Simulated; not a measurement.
**Molecular dynamics, with input and output: SiH$_{2}$BrF$_{3}$ (part 1 of 3)**

System: SiH$_{2}$BrF$_{3}$.
Method: RKS CAM-B3LYP-D4/def2-SVP.

It belongs to a series of runs on one base structure; here: dynamics from the highest image of the converged band. Figures and captions count atoms from 1; the log counts them from 0 in places.

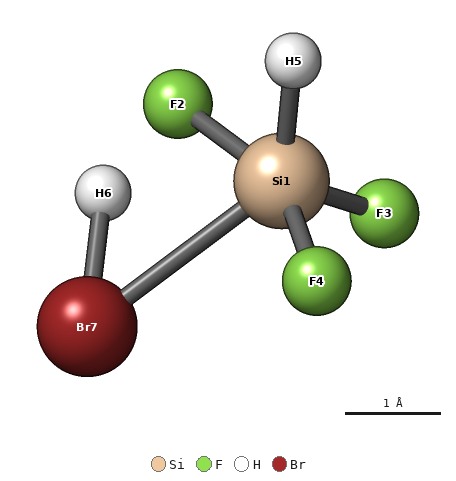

**Figure 1.** The starting structure (ball-and-stick view, seen at a tilt; atoms are numbered from 1 in the order of the input).

The input:
```yaml
crystal:
  periodic: [false, false, false]
  atoms:
    - { symbol: Si, position_ang: [-0.553531, -0.205736, -0.014059] }
    - { symbol: F, position_ang: [1.003785, -0.683325, 0.765151] }
    - { symbol: F, position_ang: [-0.386142, -1.303136, -1.168054] }
    - { symbol: F, position_ang: [-1.604766, 0.826116, -0.66896] }
    - { symbol: H, position_ang: [-1.267595, -0.576295, 1.210776] }
    - { symbol: H, position_ang: [1.601765, 0.300562, 0.346993] }
    - { symbol: Br, position_ang: [1.206384, 1.641915, -0.471949] }
basis:
  gaussian: { orbitals: def2-SVP }
hamiltonian:
  xc: cam_b3lyp
  dispersion: d4
md:
  timestep: 0.5
  n_steps: 200
  ensemble: nve
  temperature: 100.0
  initial_velocities: maxwell_boltzmann
  seed: 4034
```

Run on 4 threads of Arm Neoverse N1, 16 GiB of memory available, shared host.

Command:
```bash
dft run input.yaml --threads 4 --pin off --max-ram 5120MiB --backend cpu --events-out ev --progress --plain --runs-dir out
```

What the program printed:
```
Engine: dft, aarch64-unknown-linux-gnu
Functional definition: CAM-B3LYP
  parameter alpha = 0.19
  parameter beta = 0.46
  parameter omega = 0.33/bohr
  parameter ac = 0.81
  exchange = (1 - alpha - beta)*b88_x + beta*b88_x_sr(omega) + alpha*exact_x + beta*exact_x_lr(omega)
  correlation = (1 - ac)*vwn5_c + ac*lyp_c
1024 factors; integrals over basis functions are off by at most 3.6e-4 eV
295 factors; integrals over basis functions are off by at most 6.5e-7 eV
mean field evaluation 1: about -86091.1228 eV, gradient 4.8e1 eV
mean field evaluation 2: about -86089.1835 eV, gradient 6.3e1 eV
mean field evaluation 4: about -86094.7935 eV, gradient 1.4e0 eV
mean field evaluation 8: about -86094.8046 eV, gradient 2.3e-2 eV
mean field -86094.80461068 eV, -3163.9257122879 hartree, gradient 2.8e-5 eV, S^2 0.000000; 0 other end points of the search recorded, 0 dependent functions left out
the calculation of the forces begins
reference -86094.80471743 eV, -3163.9257162108 hartree; 39, 39 occupied and 63, 63 virtual orbitals, 1024 factors
md step     0: t =     0.00 fs  T =   100.0 K  F+E_penalty+E_count = -86094.93841423 eV  E_kin = 0.064630 eV  conserved = -86094.87378423 eV  (26 SCF iters)
these checks for a lower state are left out or cut short: starts, cluster_reference, orbital_swaps, neighbouring_geometries, increment
1024 factors; integrals over basis functions are off by at most 3.6e-4 eV
295 factors; integrals over basis functions are off by at most 6.5e-7 eV
mean field evaluation 16: about -86094.7958 eV, gradient 4.4e-1 eV
mean field -86094.80412246 eV, -3163.9256943463 hartree, gradient 2.0e-5 eV, S^2 0.000000; 0 other end points of the search recorded, 0 dependent functions left out
the calculation of the forces begins
reference -86094.80422927 eV, -3163.9256982716 hartree; 39, 39 occupied and 63, 63 virtual orbitals, 1024 factors
md step     1: t =     0.50 fs  T =    99.2 K  F+E_penalty+E_count = -86094.93790226 eV  E_kin = 0.064120 eV  conserved = -86094.87378249 eV  (25 SCF iters)
[... from here on the SCF iterations and repeated set-up lines of each step are left out, up to the last step ...]
md step     2: t =     1.00 fs  T =    97.0 K  F+E_penalty+E_count = -86094.93644854 eV  E_kin = 0.062672 eV  conserved = -86094.87377693 eV  (25 SCF iters)
md step     3: t =     1.50 fs  T =    93.4 K  F+E_penalty+E_count = -86094.93414160 eV  E_kin = 0.060373 eV  conserved = -86094.87376836 eV  (25 SCF iters)
md step     4: t =     2.00 fs  T =    88.8 K  F+E_penalty+E_count = -86094.93112034 eV  E_kin = 0.057363 eV  conserved = -86094.87375712 eV  (25 SCF iters)
md step     5: t =     2.50 fs  T =    83.3 K  F+E_penalty+E_count = -86094.92756473 eV  E_kin = 0.053821 eV  conserved = -86094.87374405 eV  (25 SCF iters)
md step     6: t =     3.00 fs  T =    77.3 K  F+E_penalty+E_count = -86094.92368233 eV  E_kin = 0.049952 eV  conserved = -86094.87373018 eV  (25 SCF iters)
md step     7: t =     3.50 fs  T =    71.1 K  F+E_penalty+E_count = -86094.91969319 eV  E_kin = 0.045977 eV  conserved = -86094.87371619 eV  (25 SCF iters)
md step     8: t =     4.00 fs  T =    65.2 K  F+E_penalty+E_count = -86094.91581591 eV  E_kin = 0.042112 eV  conserved = -86094.87370349 eV  (25 SCF iters)
md step     9: t =     4.50 fs  T =    59.7 K  F+E_penalty+E_count = -86094.91225195 eV  E_kin = 0.038559 eV  conserved = -86094.87369259 eV  (24 SCF iters)
md step    10: t =     5.00 fs  T =    54.9 K  F+E_penalty+E_count = -86094.90917402 eV  E_kin = 0.035490 eV  conserved = -86094.87368363 eV  (24 SCF iters)
md step    11: t =     5.50 fs  T =    51.1 K  F+E_penalty+E_count = -86094.90671769 eV  E_kin = 0.033040 eV  conserved = -86094.87367775 eV  (25 SCF iters)
md step    12: t =     6.00 fs  T =    48.4 K  F+E_penalty+E_count = -86094.90497272 eV  E_kin = 0.031298 eV  conserved = -86094.87367506 eV  (25 SCF iters)
md step    13: t =     6.50 fs  T =    46.9 K  F+E_penalty+E_count = -86094.90398043 eV  E_kin = 0.030305 eV  conserved = -86094.87367558 eV  (25 SCF iters)
md step    14: t =     7.00 fs  T =    46.5 K  F+E_penalty+E_count = -86094.90373290 eV  E_kin = 0.030054 eV  conserved = -86094.87367909 eV  (25 SCF iters)
md step    15: t =     7.50 fs  T =    47.2 K  F+E_penalty+E_count = -86094.90417507 eV  E_kin = 0.030490 eV  conserved = -86094.87368523 eV  (25 SCF iters)
md step    16: t =     8.00 fs  T =    48.8 K  F+E_penalty+E_count = -86094.90520955 eV  E_kin = 0.031516 eV  conserved = -86094.87369378 eV  (26 SCF iters)
md step    17: t =     8.50 fs  T =    51.1 K  F+E_penalty+E_count = -86094.90670257 eV  E_kin = 0.032998 eV  conserved = -86094.87370427 eV  (26 SCF iters)
md step    18: t =     9.00 fs  T =    53.8 K  F+E_penalty+E_count = -86094.90849237 eV  E_kin = 0.034776 eV  conserved = -86094.87371604 eV  (26 SCF iters)
md step    19: t =     9.50 fs  T =    56.7 K  F+E_penalty+E_count = -86094.91039923 eV  E_kin = 0.036671 eV  conserved = -86094.87372839 eV  (26 SCF iters)
md step    20: t =    10.00 fs  T =    59.6 K  F+E_penalty+E_count = -86094.91223672 eV  E_kin = 0.038497 eV  conserved = -86094.87374013 eV  (28 SCF iters)
md step    21: t =    10.50 fs  T =    62.0 K  F+E_penalty+E_count = -86094.91382655 eV  E_kin = 0.040075 eV  conserved = -86094.87375109 eV  (29 SCF iters)
md step    22: t =    11.00 fs  T =    63.8 K  F+E_penalty+E_count = -86094.91501147 eV  E_kin = 0.041252 eV  conserved = -86094.87375984 eV  (29 SCF iters)
md step    23: t =    11.50 fs  T =    64.8 K  F+E_penalty+E_count = -86094.91567284 eV  E_kin = 0.041908 eV  conserved = -86094.87376532 eV  (29 SCF iters)
md step    24: t =    12.00 fs  T =    65.0 K  F+E_penalty+E_count = -86094.91574658 eV  E_kin = 0.041980 eV  conserved = -86094.87376634 eV  (29 SCF iters)
md step    25: t =    12.50 fs  T =    64.2 K  F+E_penalty+E_count = -86094.91523891 eV  E_kin = 0.041476 eV  conserved = -86094.87376249 eV  (29 SCF iters)
md step    26: t =    13.00 fs  T =    62.6 K  F+E_penalty+E_count = -86094.91423621 eV  E_kin = 0.040483 eV  conserved = -86094.87375325 eV  (29 SCF iters)
md step    27: t =    13.50 fs  T =    60.6 K  F+E_penalty+E_count = -86094.91290959 eV  E_kin = 0.039171 eV  conserved = -86094.87373903 eV  (29 SCF iters)
md step    28: t =    14.00 fs  T =    58.5 K  F+E_penalty+E_count = -86094.91150762 eV  E_kin = 0.037787 eV  conserved = -86094.87372078 eV  (29 SCF iters)
md step    29: t =    14.50 fs  T =    56.7 K  F+E_penalty+E_count = -86094.91033739 eV  E_kin = 0.036637 eV  conserved = -86094.87370060 eV  (26 SCF iters)
md step    30: t =    15.00 fs  T =    55.8 K  F+E_penalty+E_count = -86094.90973118 eV  E_kin = 0.036050 eV  conserved = -86094.87368126 eV  (26 SCF iters)
md step    31: t =    15.50 fs  T =    56.2 K  F+E_penalty+E_count = -86094.91000276 eV  E_kin = 0.036337 eV  conserved = -86094.87366600 eV  (26 SCF iters)
md step    32: t =    16.00 fs  T =    58.4 K  F+E_penalty+E_count = -86094.91139879 eV  E_kin = 0.037741 eV  conserved = -86094.87365800 eV  (25 SCF iters)
md step    33: t =    16.50 fs  T =    62.5 K  F+E_penalty+E_count = -86094.91405283 eV  E_kin = 0.040394 eV  conserved = -86094.87365844 eV  (24 SCF iters)
md step    34: t =    17.00 fs  T =    68.5 K  F+E_penalty+E_count = -86094.91795708 eV  E_kin = 0.044289 eV  conserved = -86094.87366843 eV  (25 SCF iters)
md step    35: t =    17.50 fs  T =    76.2 K  F+E_penalty+E_count = -86094.92295190 eV  E_kin = 0.049265 eV  conserved = -86094.87368693 eV  (25 SCF iters)
md step    36: t =    18.00 fs  T =    85.1 K  F+E_penalty+E_count = -86094.92874348 eV  E_kin = 0.055032 eV  conserved = -86094.87371133 eV  (25 SCF iters)
md step    37: t =    18.50 fs  T =    94.7 K  F+E_penalty+E_count = -86094.93494529 eV  E_kin = 0.061207 eV  conserved = -86094.87373830 eV  (25 SCF iters)
md step    38: t =    19.00 fs  T =   104.2 K  F+E_penalty+E_count = -86094.94113451 eV  E_kin = 0.067371 eV  conserved = -86094.87376316 eV  (25 SCF iters)
md step    39: t =    19.50 fs  T =   113.2 K  F+E_penalty+E_count = -86094.94691772 eV  E_kin = 0.073135 eV  conserved = -86094.87378242 eV  (25 SCF iters)
md step    40: t =    20.00 fs  T =   121.0 K  F+E_penalty+E_count = -86094.95198892 eV  E_kin = 0.078196 eV  conserved = -86094.87379325 eV  (29 SCF iters)
md step    41: t =    20.50 fs  T =   127.5 K  F+E_penalty+E_count = -86094.95617528 eV  E_kin = 0.082381 eV  conserved = -86094.87379401 eV  (28 SCF iters)
md step    42: t =    21.00 fs  T =   132.6 K  F+E_penalty+E_count = -86094.95946350 eV  E_kin = 0.085679 eV  conserved = -86094.87378421 eV  (29 SCF iters)
md step    43: t =    21.50 fs  T =   136.5 K  F+E_penalty+E_count = -86094.96200637 eV  E_kin = 0.088241 eV  conserved = -86094.87376497 eV  (29 SCF iters)
md step    44: t =    22.00 fs  T =   139.8 K  F+E_penalty+E_count = -86094.96410826 eV  E_kin = 0.090370 eV  conserved = -86094.87373785 eV  (29 SCF iters)
md step    45: t =    22.50 fs  T =   143.1 K  F+E_penalty+E_count = -86094.96619637 eV  E_kin = 0.092491 eV  conserved = -86094.87370568 eV  (26 SCF iters)
md step    46: t =    23.00 fs  T =   147.2 K  F+E_penalty+E_count = -86094.96877769 eV  E_kin = 0.095106 eV  conserved = -86094.87367201 eV  (26 SCF iters)
md step    47: t =    23.50 fs  T =   152.8 K  F+E_penalty+E_count = -86094.97238662 eV  E_kin = 0.098746 eV  conserved = -86094.87364018 eV  (26 SCF iters)
md step    48: t =    24.00 fs  T =   160.8 K  F+E_penalty+E_count = -86094.97752869 eV  E_kin = 0.103915 eV  conserved = -86094.87361407 eV  (25 SCF iters)
md step    49: t =    24.50 fs  T =   171.8 K  F+E_penalty+E_count = -86094.98461995 eV  E_kin = 0.111023 eV  conserved = -86094.87359706 eV  (28 SCF iters)
md step    50: t =    25.00 fs  T =   186.2 K  F+E_penalty+E_count = -86094.99392996 eV  E_kin = 0.120337 eV  conserved = -86094.87359342 eV  (28 SCF iters)
md step    51: t =    25.50 fs  T =   204.1 K  F+E_penalty+E_count = -86095.00552621 eV  E_kin = 0.131921 eV  conserved = -86094.87360564 eV  (28 SCF iters)
md step    52: t =    26.00 fs  T =   225.3 K  F+E_penalty+E_count = -86095.01923469 eV  E_kin = 0.145599 eV  conserved = -86094.87363543 eV  (28 SCF iters)
md step    53: t =    26.50 fs  T =   249.0 K  F+E_penalty+E_count = -86095.03461983 eV  E_kin = 0.160938 eV  conserved = -86094.87368181 eV  (27 SCF iters)
md step    54: t =    27.00 fs  T =   274.3 K  F+E_penalty+E_count = -86095.05100217 eV  E_kin = 0.177261 eV  conserved = -86094.87374097 eV  (28 SCF iters)
md step    55: t =    27.50 fs  T =   299.7 K  F+E_penalty+E_count = -86095.06752592 eV  E_kin = 0.193721 eV  conserved = -86094.87380522 eV  (28 SCF iters)
md step    56: t =    28.00 fs  T =   324.0 K  F+E_penalty+E_count = -86095.08328822 eV  E_kin = 0.209427 eV  conserved = -86094.87386117 eV  (27 SCF iters)
md step    57: t =    28.50 fs  T =   346.0 K  F+E_penalty+E_count = -86095.09753534 eV  E_kin = 0.223641 eV  conserved = -86094.87389395 eV  (27 SCF iters)
md step    58: t =    29.00 fs  T =   365.2 K  F+E_penalty+E_count = -86095.10989001 eV  E_kin = 0.236001 eV  conserved = -86094.87388935 eV  (28 SCF iters)
md step    59: t =    29.50 fs  T =   381.7 K  F+E_penalty+E_count = -86095.12055503 eV  E_kin = 0.246714 eV  conserved = -86094.87384066 eV  (27 SCF iters)
md step    60: t =    30.00 fs  T =   397.1 K  F+E_penalty+E_count = -86095.13039750 eV  E_kin = 0.256643 eV  conserved = -86094.87375486 eV  (28 SCF iters)
md step    61: t =    30.50 fs  T =   413.4 K  F+E_penalty+E_count = -86095.14082442 eV  E_kin = 0.267169 eV  conserved = -86094.87365518 eV  (27 SCF iters)
md step    62: t =    31.00 fs  T =   433.0 K  F+E_penalty+E_count = -86095.15341863 eV  E_kin = 0.279842 eV  conserved = -86094.87357617 eV  (27 SCF iters)
md step    63: t =    31.50 fs  T =   457.8 K  F+E_penalty+E_count = -86095.16941499 eV  E_kin = 0.295864 eV  conserved = -86094.87355078 eV  (27 SCF iters)
md step    64: t =    32.00 fs  T =   488.3 K  F+E_penalty+E_count = -86095.18920886 eV  E_kin = 0.315613 eV  conserved = -86094.87359586 eV  (28 SCF iters)
md step    65: t =    32.50 fs  T =   523.6 K  F+E_penalty+E_count = -86095.21211556 eV  E_kin = 0.338413 eV  conserved = -86094.87370239 eV  (27 SCF iters)
md step    66: t =    33.00 fs  T =   561.2 K  F+E_penalty+E_count = -86095.23651116 eV  E_kin = 0.362672 eV  conserved = -86094.87383957 eV  (27 SCF iters)
md step    67: t =    33.50 fs  T =   597.8 K  F+E_penalty+E_count = -86095.26030323 eV  E_kin = 0.386335 eV  conserved = -86094.87396816 eV  (27 SCF iters, 3 dispersion substeps)
md step    68: t =    34.00 fs  T =   630.5 K  F+E_penalty+E_count = -86095.28153475 eV  E_kin = 0.407480 eV  conserved = -86094.87405521 eV  (28 SCF iters, 3 dispersion substeps)
md step    69: t =    34.50 fs  T =   657.3 K  F+E_penalty+E_count = -86095.29889193 eV  E_kin = 0.424808 eV  conserved = -86094.87408405 eV  (27 SCF iters, 3 dispersion substeps)
md step    70: t =    35.00 fs  T =   677.6 K  F+E_penalty+E_count = -86095.31196463 eV  E_kin = 0.437908 eV  conserved = -86094.87405666 eV  (28 SCF iters, 3 dispersion substeps)
md step    71: t =    35.50 fs  T =   692.0 K  F+E_penalty+E_count = -86095.32122994 eV  E_kin = 0.447243 eV  conserved = -86094.87398741 eV  (28 SCF iters, 3 dispersion substeps)
md step    72: t =    36.00 fs  T =   702.4 K  F+E_penalty+E_count = -86095.32783330 eV  E_kin = 0.453937 eV  conserved = -86094.87389645 eV  (28 SCF iters, 3 dispersion substeps)
md step    73: t =    36.50 fs  T =   710.9 K  F+E_penalty+E_count = -86095.33327130 eV  E_kin = 0.459467 eV  conserved = -86094.87380426 eV  (27 SCF iters, 3 dispersion substeps)
md step    74: t =    37.00 fs  T =   720.0 K  F+E_penalty+E_count = -86095.33906741 eV  E_kin = 0.465340 eV  conserved = -86094.87372739 eV  (27 SCF iters, 3 dispersion substeps)
md step    75: t =    37.50 fs  T =   731.6 K  F+E_penalty+E_count = -86095.34650088 eV  E_kin = 0.472823 eV  conserved = -86094.87367782 eV  (27 SCF iters, 3 dispersion substeps)
md step    76: t =    38.00 fs  T =   746.9 K  F+E_penalty+E_count = -86095.35641132 eV  E_kin = 0.482750 eV  conserved = -86094.87366169 eV  (27 SCF iters, 3 dispersion substeps)
md step    77: t =    38.50 fs  T =   766.5 K  F+E_penalty+E_count = -86095.36908869 eV  E_kin = 0.495409 eV  conserved = -86094.87368017 eV  (27 SCF iters, 3 dispersion substeps)
md step    78: t =    39.00 fs  T =   789.9 K  F+E_penalty+E_count = -86095.38424525 eV  E_kin = 0.510515 eV  conserved = -86094.87373051 eV  (27 SCF iters, 3 dispersion substeps)
md step    79: t =    39.50 fs  T =   815.8 K  F+E_penalty+E_count = -86095.40106518 eV  E_kin = 0.527261 eV  conserved = -86094.87380462 eV  (27 SCF iters, 3 dispersion substeps)
md step    80: t =    40.00 fs  T =   842.4 K  F+E_penalty+E_count = -86095.41833612 eV  E_kin = 0.544447 eV  conserved = -86094.87388949 eV  (27 SCF iters, 3 dispersion substeps)
md step    81: t =    40.50 fs  T =   867.5 K  F+E_penalty+E_count = -86095.43465998 eV  E_kin = 0.560692 eV  conserved = -86094.87396774 eV  (27 SCF iters, 3 dispersion substeps)
md step    82: t =    41.00 fs  T =   889.2 K  F+E_penalty+E_count = -86095.44873912 eV  E_kin = 0.574713 eV  conserved = -86094.87402574 eV  (27 SCF iters, 3 dispersion substeps)
md step    83: t =    41.50 fs  T =   906.1 K  F+E_penalty+E_count = -86095.45966709 eV  E_kin = 0.585634 eV  conserved = -86094.87403260 eV  (27 SCF iters, 3 dispersion substeps)
md step    84: t =    42.00 fs  T =   917.9 K  F+E_penalty+E_count = -86095.46725141 eV  E_kin = 0.593267 eV  conserved = -86094.87398441 eV  (26 SCF iters, 3 dispersion substeps)
md step    85: t =    42.50 fs  T =   925.7 K  F+E_penalty+E_count = -86095.47214312 eV  E_kin = 0.598257 eV  conserved = -86094.87388567 eV  (27 SCF iters, 3 dispersion substeps)
md step    86: t =    43.00 fs  T =   931.5 K  F+E_penalty+E_count = -86095.47576927 eV  E_kin = 0.602010 eV  conserved = -86094.87375899 eV  (27 SCF iters, 3 dispersion substeps)
md step    87: t =    43.50 fs  T =   938.2 K  F+E_penalty+E_count = -86095.47998715 eV  E_kin = 0.606346 eV  conserved = -86094.87364113 eV  (26 SCF iters, 3 dispersion substeps)
md step    88: t =    44.00 fs  T =   948.4 K  F+E_penalty+E_count = -86095.48653320 eV  E_kin = 0.612963 eV  conserved = -86094.87356995 eV  (26 SCF iters, 3 dispersion substeps)
md step    89: t =    44.50 fs  T =   963.8 K  F+E_penalty+E_count = -86095.49645453 eV  E_kin = 0.622885 eV  conserved = -86094.87356916 eV  (26 SCF iters, 3 dispersion substeps)
md step    90: t =    45.00 fs  T =   984.2 K  F+E_penalty+E_count = -86095.50975536 eV  E_kin = 0.636118 eV  conserved = -86094.87363735 eV  (27 SCF iters, 3 dispersion substeps)
md step    91: t =    45.50 fs  T =  1008.3 K  F+E_penalty+E_count = -86095.52541761 eV  E_kin = 0.651669 eV  conserved = -86094.87374872 eV  (26 SCF iters, 3 dispersion substeps)
md step    92: t =    46.00 fs  T =  1033.4 K  F+E_penalty+E_count = -86095.54178347 eV  E_kin = 0.667918 eV  conserved = -86094.87386523 eV  (27 SCF iters, 3 dispersion substeps)
md step    93: t =    46.50 fs  T =  1057.1 K  F+E_penalty+E_count = -86095.55712376 eV  E_kin = 0.683172 eV  conserved = -86094.87395223 eV  (27 SCF iters, 3 dispersion substeps)
md step    94: t =    47.00 fs  T =  1077.2 K  F+E_penalty+E_count = -86095.57016009 eV  E_kin = 0.696170 eV  conserved = -86094.87399015 eV  (28 SCF iters, 3 dispersion substeps)
md step    95: t =    47.50 fs  T =  1093.0 K  F+E_penalty+E_count = -86095.58036958 eV  E_kin = 0.706393 eV  conserved = -86094.87397648 eV  (27 SCF iters, 3 dispersion substeps)
md step    96: t =    48.00 fs  T =  1104.9 K  F+E_penalty+E_count = -86095.58802676 eV  E_kin = 0.714104 eV  conserved = -86094.87392233 eV  (36 SCF iters, 3 dispersion substeps)
md step    97: t =    48.50 fs  T =  1114.3 K  F+E_penalty+E_count = -86095.59403595 eV  E_kin = 0.720189 eV  conserved = -86094.87384657 eV  (37 SCF iters, 3 dispersion substeps)
md step    98: t =    49.00 fs  T =  1123.1 K  F+E_penalty+E_count = -86095.59964879 eV  E_kin = 0.725882 eV  conserved = -86094.87376684 eV  (49 SCF iters, 3 dispersion substeps)
md step    99: t =    49.50 fs  T =  1133.3 K  F+E_penalty+E_count = -86095.60616913 eV  E_kin = 0.732469 eV  conserved = -86094.87369978 eV  (49 SCF iters, 3 dispersion substeps)
md step   100: t =    50.00 fs  T =  1146.6 K  F+E_penalty+E_count = -86095.61469307 eV  E_kin = 0.741036 eV  conserved = -86094.87365750 eV  (64 SCF iters, 3 dispersion substeps)
md step   101: t =    50.50 fs  T =  1164.0 K  F+E_penalty+E_count = -86095.62591805 eV  E_kin = 0.752273 eV  conserved = -86094.87364533 eV  (48 SCF iters, 3 dispersion substeps)
md step   102: t =    51.00 fs  T =  1185.8 K  F+E_penalty+E_count = -86095.64003511 eV  E_kin = 0.766368 eV  conserved = -86094.87366703 eV  (48 SCF iters, 3 dispersion substeps)
md step   103: t =    51.50 fs  T =  1211.5 K  F+E_penalty+E_count = -86095.65668569 eV  E_kin = 0.782966 eV  conserved = -86094.87371974 eV  (47 SCF iters, 3 dispersion substeps)
md step   104: t =    52.00 fs  T =  1239.7 K  F+E_penalty+E_count = -86095.67500079 eV  E_kin = 0.801204 eV  conserved = -86094.87379670 eV  (49 SCF iters, 3 dispersion substeps)
md step   105: t =    52.50 fs  T =  1268.5 K  F+E_penalty+E_count = -86095.69371452 eV  E_kin = 0.819828 eV  conserved = -86094.87388683 eV  (49 SCF iters, 3 dispersion substeps)
md step   106: t =    53.00 fs  T =  1295.7 K  F+E_penalty+E_count = -86095.71135758 eV  E_kin = 0.837385 eV  conserved = -86094.87397263 eV  (48 SCF iters, 3 dispersion substeps)
```

The CAM-B3LYP-D4/def2-SVP dynamics run behind this (7 atoms in its input) took 9.7 min (wall time) on 4 threads of Arm Neoverse N1. The machine was shared, so the time is rough. The program was a development build.
